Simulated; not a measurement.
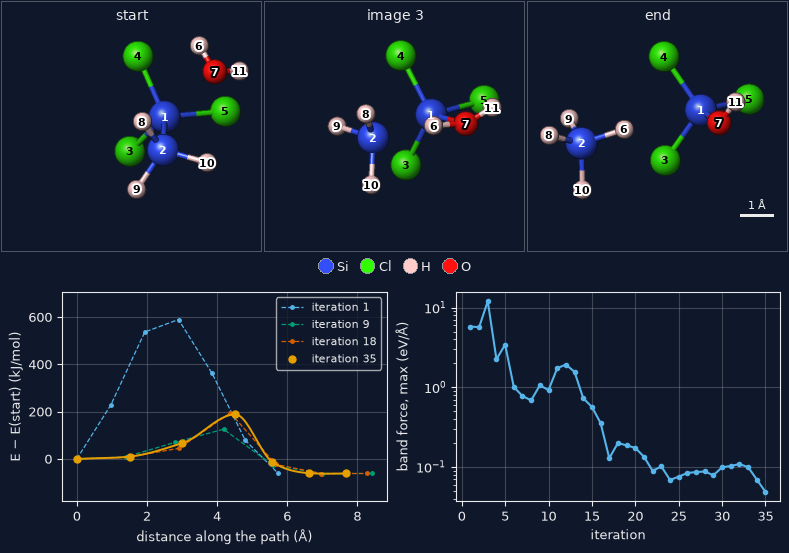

A search for the minimum-energy path of Si2H5OCl3, made up of Si₂H₃Cl₃ and H2O by the nudged elastic band. Images are numbered from 0 (start) to 6 (end). The plot follows the band through its iterations. The picture is a ball-and-stick view, seen from a free direction.

Method: RKS PBE0-D4/def2-SVP. Settings: 5 movable images; climbing image.

Judge this run.

Answer. The run is converged, with reservations. The band converged in 35 iterations. The largest component of the band force went from 5.8 to 0.049 eV/Å. The climbing image converged on the top of the path. The largest force component is 0.34 eV/Å at the start and 0.58 eV/Å at the end; unless such forces sit on atoms held in place, that end is no minimum, and the barrier measured from it can be far off. The first iteration put the highest image at 589.8 kJ/mol. The highest point, image 3, lies 188.6 kJ/mol above the start and 250.1 kJ/mol above the end; the end is at −61.5 kJ/mol relative to the start.

Limits of the set-up: the start holds two separate molecules, 2.8 Å apart at their closest, whose relative position is a soft coordinate.

The run took of the order of 24 core-minutes on a shared host.

Hardware: 4 threads of AMD EPYC 7R13. The machine was shared with other jobs. The program was a development build.
